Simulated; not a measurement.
## Run report: CH3Cl3Si, molecular dynamics (part 1 of 5)

- system: CH3Cl3Si
- method: RKS B3LYP-D4/STO-3G

It belongs to a series of runs on one base structure; here: dynamics from the start. Figures and captions count atoms from 1; the log counts them from 0 in places.

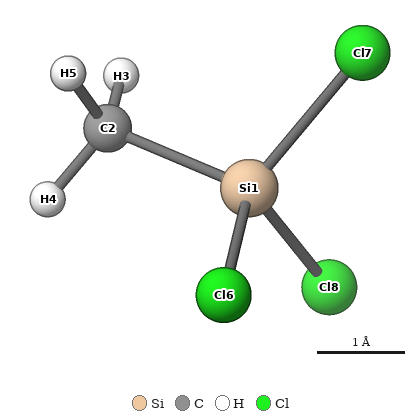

Figure 1. The input geometry (ball-and-stick view, seen at a tilt; atoms are numbered from 1 in the order of the input).

### Summary

```csv
quantity,value
outcome,finished
mean temperature over the second half,152 K
trajectory,"250 steps, 250 fs"
ensemble,nve
temperature in the input,300.0 K
time step,1.0 fs
potential energy (last step),−46022.9121 eV
mean-field energy (last step),−46022.4566 eV
largest force (length of the vector) (last step),1.286 eV/Å
hardware,"1 thread of Arm Neoverse V2, 24 GiB of memory available, shared host"
wall time,9.2 min
peak memory,0.11 GiB
```

### Notes

So short a trajectory is not equilibrated.

### The input
```yaml
crystal:
  periodic: [false, false, false]
  atoms:
    - { symbol: Si, position_ang: [9.7e-05, -3.4e-05, 0.007147] }
    - { symbol: C, position_ang: [0.000118, -9.0e-06, 1.877704] }
    - { symbol: H, position_ang: [-1.02555, -0.100686, 2.256485] }
    - { symbol: H, position_ang: [0.600065, -0.837868, 2.256716] }
    - { symbol: H, position_ang: [0.425678, 0.938545, 2.256687] }
    - { symbol: Cl, position_ang: [1.965777, 0.108281, -0.730121] }
    - { symbol: Cl, position_ang: [-1.075683, 1.64826, -0.730537] }
    - { symbol: Cl, position_ang: [-0.888302, -1.756488, -0.730481] }
basis:
  gaussian: { orbitals: STO-3G }
hamiltonian:
  xc: b3lyp
  dispersion: d4
md:
  timestep: 1.0
  n_steps: 250
  ensemble: nve
  temperature: 300.0
  initial_velocities: maxwell_boltzmann
  seed: 857228
```

Launch command:
```bash
dft run input.yaml --threads 1 --pin off --max-ram 2048MiB --backend cpu --events-out ev --progress --plain --runs-dir out
```

### The program's output
```
Engine: dft, aarch64-unknown-linux-gnu
Functional definition: B3LYP
  parameter a0 = 0.2
  parameter ax = 0.72
  parameter ac = 0.81
  exchange = (1 - a0 - ax)*slater_x + ax*b88_x + a0*exact_x
  correlation = (1 - ac)*vwn_rpa_c + ac*lyp_c
565 factors; integrals over basis functions are off by at most 7.3e-6 eV
mean field evaluation 1: about -46017.8405 eV, gradient 3.3e1 eV
mean field evaluation 2: about -46017.2696 eV, gradient 3.7e1 eV
mean field evaluation 4: about -46022.6181 eV, gradient 9.6e-1 eV
mean field evaluation 8: about -46022.5989 eV, gradient 9.4e-4 eV
mean field -46022.59886050 eV, -1691.2993128856 hartree, gradient 2.3e-5 eV, S^2 0.000000; 0 other end points of the search recorded, 0 dependent functions left out
the calculation of the forces begins
reference -46022.59906831 eV, -1691.2993205223 hartree; 37, 37 occupied and 7, 7 virtual orbitals, 565 factors
md step     0: t =     0.00 fs  T =   300.0 K  F+E_penalty+E_count = -46023.05591481 eV  E_kin = 0.232668 eV  conserved = -46022.82324681 eV  (19 SCF iters)
these checks for a lower state are left out or cut short: starts, cluster_reference, orbital_swaps, neighbouring_geometries, increment
565 factors; integrals over basis functions are off by at most 7.3e-6 eV
mean field evaluation 16: about -46022.5832 eV, gradient 3.3e-5 eV
mean field -46022.58315624 eV, -1691.2987357647 hartree, gradient 1.7e-5 eV, S^2 0.000000; 0 other end points of the search recorded, 0 dependent functions left out
the calculation of the forces begins
reference -46022.58336440 eV, -1691.2987434144 hartree; 37, 37 occupied and 7, 7 virtual orbitals, 565 factors
md step     1: t =     1.00 fs  T =   280.5 K  F+E_penalty+E_count = -46023.04015669 eV  E_kin = 0.217522 eV  conserved = -46022.82263426 eV  (23 SCF iters, 3 dispersion substeps)
[... from here on the SCF iterations and repeated set-up lines of each step are left out, up to the last step ...]
md step     2: t =     2.00 fs  T =   233.3 K  F+E_penalty+E_count = -46023.00233470 eV  E_kin = 0.180965 eV  conserved = -46022.82136993 eV  (23 SCF iters, 3 dispersion substeps)
md step     3: t =     3.00 fs  T =   182.0 K  F+E_penalty+E_count = -46022.96168504 eV  E_kin = 0.141160 eV  conserved = -46022.82052488 eV  (22 SCF iters, 3 dispersion substeps)
md step     4: t =     4.00 fs  T =   143.0 K  F+E_penalty+E_count = -46022.93140041 eV  E_kin = 0.110941 eV  conserved = -46022.82045963 eV  (22 SCF iters, 3 dispersion substeps)
md step     5: t =     5.00 fs  T =   119.3 K  F+E_penalty+E_count = -46022.91312514 eV  E_kin = 0.092506 eV  conserved = -46022.82061958 eV  (23 SCF iters, 3 dispersion substeps)
md step     6: t =     6.00 fs  T =   109.3 K  F+E_penalty+E_count = -46022.90515760 eV  E_kin = 0.084792 eV  conserved = -46022.82036595 eV  (23 SCF iters, 3 dispersion substeps)
md step     7: t =     7.00 fs  T =   117.5 K  F+E_penalty+E_count = -46022.91124577 eV  E_kin = 0.091101 eV  conserved = -46022.82014510 eV  (23 SCF iters, 3 dispersion substeps)
md step     8: t =     8.00 fs  T =   145.4 K  F+E_penalty+E_count = -46022.93375298 eV  E_kin = 0.112799 eV  conserved = -46022.82095390 eV  (19 SCF iters, 3 dispersion substeps)
md step     9: t =     9.00 fs  T =   177.8 K  F+E_penalty+E_count = -46022.96019763 eV  E_kin = 0.137857 eV  conserved = -46022.82234071 eV  (23 SCF iters, 3 dispersion substeps)
md step    10: t =    10.00 fs  T =   189.8 K  F+E_penalty+E_count = -46022.97004301 eV  E_kin = 0.147213 eV  conserved = -46022.82282952 eV  (22 SCF iters, 3 dispersion substeps)
md step    11: t =    11.00 fs  T =   172.4 K  F+E_penalty+E_count = -46022.95578843 eV  E_kin = 0.133717 eV  conserved = -46022.82207154 eV  (22 SCF iters, 3 dispersion substeps)
md step    12: t =    12.00 fs  T =   138.8 K  F+E_penalty+E_count = -46022.92860398 eV  E_kin = 0.107619 eV  conserved = -46022.82098527 eV  (23 SCF iters, 3 dispersion substeps)
md step    13: t =    13.00 fs  T =   109.1 K  F+E_penalty+E_count = -46022.90507561 eV  E_kin = 0.084623 eV  conserved = -46022.82045221 eV  (22 SCF iters, 3 dispersion substeps)
md step    14: t =    14.00 fs  T =    94.3 K  F+E_penalty+E_count = -46022.89368513 eV  E_kin = 0.073131 eV  conserved = -46022.82055429 eV  (23 SCF iters, 3 dispersion substeps)
md step    15: t =    15.00 fs  T =    93.8 K  F+E_penalty+E_count = -46022.89344837 eV  E_kin = 0.072768 eV  conserved = -46022.82068075 eV  (23 SCF iters, 3 dispersion substeps)
md step    16: t =    16.00 fs  T =   106.4 K  F+E_penalty+E_count = -46022.90293814 eV  E_kin = 0.082534 eV  conserved = -46022.82040414 eV  (23 SCF iters, 3 dispersion substeps)
md step    17: t =    17.00 fs  T =   136.1 K  F+E_penalty+E_count = -46022.92594215 eV  E_kin = 0.105578 eV  conserved = -46022.82036396 eV  (20 SCF iters, 3 dispersion substeps)
md step    18: t =    18.00 fs  T =   181.5 K  F+E_penalty+E_count = -46022.96211709 eV  E_kin = 0.140754 eV  conserved = -46022.82136322 eV  (24 SCF iters, 3 dispersion substeps)
md step    19: t =    19.00 fs  T =   223.7 K  F+E_penalty+E_count = -46022.99622197 eV  E_kin = 0.173492 eV  conserved = -46022.82273009 eV  (23 SCF iters, 3 dispersion substeps)
md step    20: t =    20.00 fs  T =   238.4 K  F+E_penalty+E_count = -46023.00797512 eV  E_kin = 0.184884 eV  conserved = -46022.82309156 eV  (23 SCF iters, 3 dispersion substeps)
md step    21: t =    21.00 fs  T =   218.6 K  F+E_penalty+E_count = -46022.99180043 eV  E_kin = 0.169551 eV  conserved = -46022.82224925 eV  (23 SCF iters, 3 dispersion substeps)
md step    22: t =    22.00 fs  T =   179.2 K  F+E_penalty+E_count = -46022.96016231 eV  E_kin = 0.139008 eV  conserved = -46022.82115449 eV  (22 SCF iters, 3 dispersion substeps)
md step    23: t =    23.00 fs  T =   140.6 K  F+E_penalty+E_count = -46022.92971591 eV  E_kin = 0.109067 eV  conserved = -46022.82064907 eV  (23 SCF iters, 3 dispersion substeps)
md step    24: t =    24.00 fs  T =   113.3 K  F+E_penalty+E_count = -46022.90855894 eV  E_kin = 0.087860 eV  conserved = -46022.82069936 eV  (23 SCF iters, 3 dispersion substeps)
md step    25: t =    25.00 fs  T =    98.1 K  F+E_penalty+E_count = -46022.89668303 eV  E_kin = 0.076062 eV  conserved = -46022.82062098 eV  (23 SCF iters, 3 dispersion substeps)
md step    26: t =    26.00 fs  T =    97.5 K  F+E_penalty+E_count = -46022.89580063 eV  E_kin = 0.075614 eV  conserved = -46022.82018693 eV  (23 SCF iters, 3 dispersion substeps)
md step    27: t =    27.00 fs  T =   118.3 K  F+E_penalty+E_count = -46022.91200452 eV  E_kin = 0.091765 eV  conserved = -46022.82023958 eV  (23 SCF iters, 3 dispersion substeps)
md step    28: t =    28.00 fs  T =   157.9 K  F+E_penalty+E_count = -46022.94379526 eV  E_kin = 0.122489 eV  conserved = -46022.82130636 eV  (22 SCF iters, 3 dispersion substeps)
md step    29: t =    29.00 fs  T =   196.7 K  F+E_penalty+E_count = -46022.97502793 eV  E_kin = 0.152527 eV  conserved = -46022.82250054 eV  (22 SCF iters, 3 dispersion substeps)
md step    30: t =    30.00 fs  T =   212.4 K  F+E_penalty+E_count = -46022.98754575 eV  E_kin = 0.164736 eV  conserved = -46022.82280999 eV  (22 SCF iters, 3 dispersion substeps)
md step    31: t =    31.00 fs  T =   198.7 K  F+E_penalty+E_count = -46022.97631372 eV  E_kin = 0.154087 eV  conserved = -46022.82222632 eV  (22 SCF iters, 3 dispersion substeps)
md step    32: t =    32.00 fs  T =   166.1 K  F+E_penalty+E_count = -46022.95017093 eV  E_kin = 0.128786 eV  conserved = -46022.82138449 eV  (22 SCF iters, 3 dispersion substeps)
md step    33: t =    33.00 fs  T =   130.5 K  F+E_penalty+E_count = -46022.92214252 eV  E_kin = 0.101247 eV  conserved = -46022.82089518 eV  (23 SCF iters, 3 dispersion substeps)
md step    34: t =    34.00 fs  T =   102.2 K  F+E_penalty+E_count = -46022.90007992 eV  E_kin = 0.079255 eV  conserved = -46022.82082472 eV  (22 SCF iters, 3 dispersion substeps)
md step    35: t =    35.00 fs  T =    83.7 K  F+E_penalty+E_count = -46022.88563949 eV  E_kin = 0.064901 eV  conserved = -46022.82073834 eV  (20 SCF iters, 3 dispersion substeps)
md step    36: t =    36.00 fs  T =    77.3 K  F+E_penalty+E_count = -46022.88043145 eV  E_kin = 0.059971 eV  conserved = -46022.82046010 eV  (23 SCF iters, 3 dispersion substeps)
md step    37: t =    37.00 fs  T =    87.4 K  F+E_penalty+E_count = -46022.88830155 eV  E_kin = 0.067812 eV  conserved = -46022.82048954 eV  (23 SCF iters, 3 dispersion substeps)
md step    38: t =    38.00 fs  T =   112.2 K  F+E_penalty+E_count = -46022.90826160 eV  E_kin = 0.087027 eV  conserved = -46022.82123430 eV  (23 SCF iters, 3 dispersion substeps)
md step    39: t =    39.00 fs  T =   137.7 K  F+E_penalty+E_count = -46022.92899106 eV  E_kin = 0.106761 eV  conserved = -46022.82222961 eV  (24 SCF iters, 3 dispersion substeps)
md step    40: t =    40.00 fs  T =   145.8 K  F+E_penalty+E_count = -46022.93567804 eV  E_kin = 0.113069 eV  conserved = -46022.82260859 eV  (24 SCF iters, 3 dispersion substeps)
md step    41: t =    41.00 fs  T =   129.9 K  F+E_penalty+E_count = -46022.92274831 eV  E_kin = 0.100711 eV  conserved = -46022.82203754 eV  (23 SCF iters, 3 dispersion substeps)
md step    42: t =    42.00 fs  T =   100.2 K  F+E_penalty+E_count = -46022.89876259 eV  E_kin = 0.077693 eV  conserved = -46022.82106961 eV  (23 SCF iters, 3 dispersion substeps)
md step    43: t =    43.00 fs  T =    74.5 K  F+E_penalty+E_count = -46022.87827537 eV  E_kin = 0.057745 eV  conserved = -46022.82053030 eV  (19 SCF iters, 3 dispersion substeps)
md step    44: t =    44.00 fs  T =    63.4 K  F+E_penalty+E_count = -46022.86975655 eV  E_kin = 0.049167 eV  conserved = -46022.82058951 eV  (23 SCF iters, 3 dispersion substeps)
md step    45: t =    45.00 fs  T =    67.4 K  F+E_penalty+E_count = -46022.87296285 eV  E_kin = 0.052241 eV  conserved = -46022.82072212 eV  (23 SCF iters, 3 dispersion substeps)
md step    46: t =    46.00 fs  T =    84.7 K  F+E_penalty+E_count = -46022.88630973 eV  E_kin = 0.065721 eV  conserved = -46022.82058911 eV  (23 SCF iters, 3 dispersion substeps)
md step    47: t =    47.00 fs  T =   117.3 K  F+E_penalty+E_count = -46022.91154405 eV  E_kin = 0.090947 eV  conserved = -46022.82059748 eV  (24 SCF iters, 3 dispersion substeps)
md step    48: t =    48.00 fs  T =   163.2 K  F+E_penalty+E_count = -46022.94787136 eV  E_kin = 0.126581 eV  conserved = -46022.82129031 eV  (22 SCF iters, 3 dispersion substeps)
md step    49: t =    49.00 fs  T =   208.7 K  F+E_penalty+E_count = -46022.98434986 eV  E_kin = 0.161882 eV  conserved = -46022.82246785 eV  (22 SCF iters, 3 dispersion substeps)
md step    50: t =    50.00 fs  T =   232.5 K  F+E_penalty+E_count = -46023.00341889 eV  E_kin = 0.180312 eV  conserved = -46022.82310647 eV  (22 SCF iters, 3 dispersion substeps)
md step    51: t =    51.00 fs  T =   223.7 K  F+E_penalty+E_count = -46022.99601302 eV  E_kin = 0.173523 eV  conserved = -46022.82249045 eV  (22 SCF iters, 3 dispersion substeps)
md step    52: t =    52.00 fs  T =   193.6 K  F+E_penalty+E_count = -46022.97145038 eV  E_kin = 0.150148 eV  conserved = -46022.82130191 eV  (22 SCF iters, 3 dispersion substeps)
md step    53: t =    53.00 fs  T =   163.4 K  F+E_penalty+E_count = -46022.94747596 eV  E_kin = 0.126737 eV  conserved = -46022.82073855 eV  (20 SCF iters, 3 dispersion substeps)
md step    54: t =    54.00 fs  T =   143.9 K  F+E_penalty+E_count = -46022.93267959 eV  E_kin = 0.111600 eV  conserved = -46022.82107991 eV  (22 SCF iters, 3 dispersion substeps)
md step    55: t =    55.00 fs  T =   130.2 K  F+E_penalty+E_count = -46022.92239848 eV  E_kin = 0.100944 eV  conserved = -46022.82145454 eV  (22 SCF iters, 3 dispersion substeps)
md step    56: t =    56.00 fs  T =   117.1 K  F+E_penalty+E_count = -46022.91176571 eV  E_kin = 0.090816 eV  conserved = -46022.82094940 eV  (23 SCF iters, 3 dispersion substeps)
md step    57: t =    57.00 fs  T =   113.9 K  F+E_penalty+E_count = -46022.90849539 eV  E_kin = 0.088339 eV  conserved = -46022.82015653 eV  (24 SCF iters, 3 dispersion substeps)
md step    58: t =    58.00 fs  T =   132.7 K  F+E_penalty+E_count = -46022.92358443 eV  E_kin = 0.102929 eV  conserved = -46022.82065542 eV  (24 SCF iters, 3 dispersion substeps)
md step    59: t =    59.00 fs  T =   163.7 K  F+E_penalty+E_count = -46022.94923333 eV  E_kin = 0.126931 eV  conserved = -46022.82230195 eV  (23 SCF iters, 3 dispersion substeps)
md step    60: t =    60.00 fs  T =   178.3 K  F+E_penalty+E_count = -46022.96137289 eV  E_kin = 0.138288 eV  conserved = -46022.82308496 eV  (24 SCF iters, 3 dispersion substeps)
md step    61: t =    61.00 fs  T =   162.5 K  F+E_penalty+E_count = -46022.94816237 eV  E_kin = 0.126010 eV  conserved = -46022.82215236 eV  (23 SCF iters, 3 dispersion substeps)
md step    62: t =    62.00 fs  T =   131.6 K  F+E_penalty+E_count = -46022.92280251 eV  E_kin = 0.102029 eV  conserved = -46022.82077316 eV  (23 SCF iters, 3 dispersion substeps)
md step    63: t =    63.00 fs  T =   110.1 K  F+E_penalty+E_count = -46022.90573176 eV  E_kin = 0.085354 eV  conserved = -46022.82037817 eV  (24 SCF iters, 3 dispersion substeps)
md step    64: t =    64.00 fs  T =   105.9 K  F+E_penalty+E_count = -46022.90316334 eV  E_kin = 0.082119 eV  conserved = -46022.82104421 eV  (24 SCF iters, 3 dispersion substeps)
md step    65: t =    65.00 fs  T =   108.4 K  F+E_penalty+E_count = -46022.90569918 eV  E_kin = 0.084093 eV  conserved = -46022.82160623 eV  (24 SCF iters, 3 dispersion substeps)
md step    66: t =    66.00 fs  T =   109.2 K  F+E_penalty+E_count = -46022.90572474 eV  E_kin = 0.084680 eV  conserved = -46022.82104512 eV  (23 SCF iters, 3 dispersion substeps)
md step    67: t =    67.00 fs  T =   118.2 K  F+E_penalty+E_count = -46022.91176873 eV  E_kin = 0.091663 eV  conserved = -46022.82010578 eV  (23 SCF iters, 3 dispersion substeps)
md step    68: t =    68.00 fs  T =   149.6 K  F+E_penalty+E_count = -46022.93672151 eV  E_kin = 0.116033 eV  conserved = -46022.82068822 eV  (22 SCF iters, 3 dispersion substeps)
md step    69: t =    69.00 fs  T =   191.7 K  F+E_penalty+E_count = -46022.97128781 eV  E_kin = 0.148651 eV  conserved = -46022.82263700 eV  (22 SCF iters, 3 dispersion substeps)
md step    70: t =    70.00 fs  T =   211.2 K  F+E_penalty+E_count = -46022.98723629 eV  E_kin = 0.163808 eV  conserved = -46022.82342814 eV  (23 SCF iters, 3 dispersion substeps)
md step    71: t =    71.00 fs  T =   194.1 K  F+E_penalty+E_count = -46022.97275519 eV  E_kin = 0.150567 eV  conserved = -46022.82218838 eV  (20 SCF iters, 3 dispersion substeps)
md step    72: t =    72.00 fs  T =   161.2 K  F+E_penalty+E_count = -46022.94563298 eV  E_kin = 0.125005 eV  conserved = -46022.82062765 eV  (23 SCF iters, 3 dispersion substeps)
md step    73: t =    73.00 fs  T =   140.2 K  F+E_penalty+E_count = -46022.92913888 eV  E_kin = 0.108755 eV  conserved = -46022.82038365 eV  (23 SCF iters, 3 dispersion substeps)
md step    74: t =    74.00 fs  T =   136.6 K  F+E_penalty+E_count = -46022.92729039 eV  E_kin = 0.105936 eV  conserved = -46022.82135440 eV  (23 SCF iters, 3 dispersion substeps)
md step    75: t =    75.00 fs  T =   134.7 K  F+E_penalty+E_count = -46022.92636266 eV  E_kin = 0.104444 eV  conserved = -46022.82191865 eV  (23 SCF iters, 3 dispersion substeps)
md step    76: t =    76.00 fs  T =   127.0 K  F+E_penalty+E_count = -46022.91932260 eV  E_kin = 0.098528 eV  conserved = -46022.82079509 eV  (23 SCF iters, 3 dispersion substeps)
md step    77: t =    77.00 fs  T =   133.7 K  F+E_penalty+E_count = -46022.92312990 eV  E_kin = 0.103657 eV  conserved = -46022.81947309 eV  (23 SCF iters, 3 dispersion substeps)
md step    78: t =    78.00 fs  T =   174.4 K  F+E_penalty+E_count = -46022.95587640 eV  E_kin = 0.135244 eV  conserved = -46022.82063223 eV  (23 SCF iters, 3 dispersion substeps)
md step    79: t =    79.00 fs  T =   228.5 K  F+E_penalty+E_count = -46023.00035146 eV  E_kin = 0.177243 eV  conserved = -46022.82310823 eV  (23 SCF iters, 3 dispersion substeps)
md step    80: t =    80.00 fs  T =   254.0 K  F+E_penalty+E_count = -46023.02058859 eV  E_kin = 0.196973 eV  conserved = -46022.82361558 eV  (23 SCF iters, 3 dispersion substeps)
md step    81: t =    81.00 fs  T =   239.7 K  F+E_penalty+E_count = -46023.00793951 eV  E_kin = 0.185865 eV  conserved = -46022.82207449 eV  (24 SCF iters, 3 dispersion substeps)
md step    82: t =    82.00 fs  T =   211.1 K  F+E_penalty+E_count = -46022.98438252 eV  E_kin = 0.163686 eV  conserved = -46022.82069698 eV  (23 SCF iters, 3 dispersion substeps)
md step    83: t =    83.00 fs  T =   193.1 K  F+E_penalty+E_count = -46022.97063169 eV  E_kin = 0.149786 eV  conserved = -46022.82084608 eV  (22 SCF iters, 3 dispersion substeps)
md step    84: t =    84.00 fs  T =   184.2 K  F+E_penalty+E_count = -46022.96486782 eV  E_kin = 0.142881 eV  conserved = -46022.82198650 eV  (23 SCF iters, 3 dispersion substeps)
md step    85: t =    85.00 fs  T =   165.8 K  F+E_penalty+E_count = -46022.95090388 eV  E_kin = 0.128624 eV  conserved = -46022.82227999 eV  (24 SCF iters, 3 dispersion substeps)
md step    86: t =    86.00 fs  T =   135.3 K  F+E_penalty+E_count = -46022.92564490 eV  E_kin = 0.104905 eV  conserved = -46022.82074006 eV  (24 SCF iters, 3 dispersion substeps)
md step    87: t =    87.00 fs  T =   119.0 K  F+E_penalty+E_count = -46022.91176039 eV  E_kin = 0.092320 eV  conserved = -46022.81944031 eV  (24 SCF iters, 3 dispersion substeps)
md step    88: t =    88.00 fs  T =   136.9 K  F+E_penalty+E_count = -46022.92703499 eV  E_kin = 0.106177 eV  conserved = -46022.82085777 eV  (24 SCF iters, 3 dispersion substeps)
md step    89: t =    89.00 fs  T =   165.1 K  F+E_penalty+E_count = -46022.95112990 eV  E_kin = 0.128041 eV  conserved = -46022.82308845 eV  (20 SCF iters, 3 dispersion substeps)
md step    90: t =    90.00 fs  T =   165.8 K  F+E_penalty+E_count = -46022.95169289 eV  E_kin = 0.128574 eV  conserved = -46022.82311884 eV  (23 SCF iters, 3 dispersion substeps)
md step    91: t =    91.00 fs  T =   136.2 K  F+E_penalty+E_count = -46022.92709286 eV  E_kin = 0.105653 eV  conserved = -46022.82143951 eV  (23 SCF iters, 3 dispersion substeps)
md step    92: t =    92.00 fs  T =   104.9 K  F+E_penalty+E_count = -46022.90157855 eV  E_kin = 0.081323 eV  conserved = -46022.82025522 eV  (23 SCF iters, 3 dispersion substeps)
md step    93: t =    93.00 fs  T =    93.1 K  F+E_penalty+E_count = -46022.89292035 eV  E_kin = 0.072233 eV  conserved = -46022.82068710 eV  (18 SCF iters, 3 dispersion substeps)
md step    94: t =    94.00 fs  T =    94.2 K  F+E_penalty+E_count = -46022.89500019 eV  E_kin = 0.073070 eV  conserved = -46022.82193057 eV  (23 SCF iters, 3 dispersion substeps)
md step    95: t =    95.00 fs  T =    88.3 K  F+E_penalty+E_count = -46022.89041146 eV  E_kin = 0.068445 eV  conserved = -46022.82196694 eV  (23 SCF iters, 3 dispersion substeps)
md step    96: t =    96.00 fs  T =    77.4 K  F+E_penalty+E_count = -46022.88017967 eV  E_kin = 0.060018 eV  conserved = -46022.82016142 eV  (24 SCF iters, 3 dispersion substeps)
md step    97: t =    97.00 fs  T =    92.1 K  F+E_penalty+E_count = -46022.89063071 eV  E_kin = 0.071404 eV  conserved = -46022.81922664 eV  (24 SCF iters, 3 dispersion substeps)
md step    98: t =    98.00 fs  T =   145.9 K  F+E_penalty+E_count = -46022.93430273 eV  E_kin = 0.113127 eV  conserved = -46022.82117581 eV  (24 SCF iters, 3 dispersion substeps)
md step    99: t =    99.00 fs  T =   205.9 K  F+E_penalty+E_count = -46022.98306887 eV  E_kin = 0.159653 eV  conserved = -46022.82341609 eV  (23 SCF iters, 3 dispersion substeps)
md step   100: t =   100.00 fs  T =   232.4 K  F+E_penalty+E_count = -46023.00360739 eV  E_kin = 0.180231 eV  conserved = -46022.82337651 eV  (22 SCF iters, 3 dispersion substeps)
md step   101: t =   101.00 fs  T =   223.5 K  F+E_penalty+E_count = -46022.99516700 eV  E_kin = 0.173333 eV  conserved = -46022.82183450 eV  (22 SCF iters, 3 dispersion substeps)
md step   102: t =   102.00 fs  T =   205.5 K  F+E_penalty+E_count = -46022.98021369 eV  E_kin = 0.159404 eV  conserved = -46022.82080949 eV  (22 SCF iters, 3 dispersion substeps)
md step   103: t =   103.00 fs  T =   197.0 K  F+E_penalty+E_count = -46022.97407682 eV  E_kin = 0.152757 eV  conserved = -46022.82132016 eV  (23 SCF iters, 3 dispersion substeps)
```
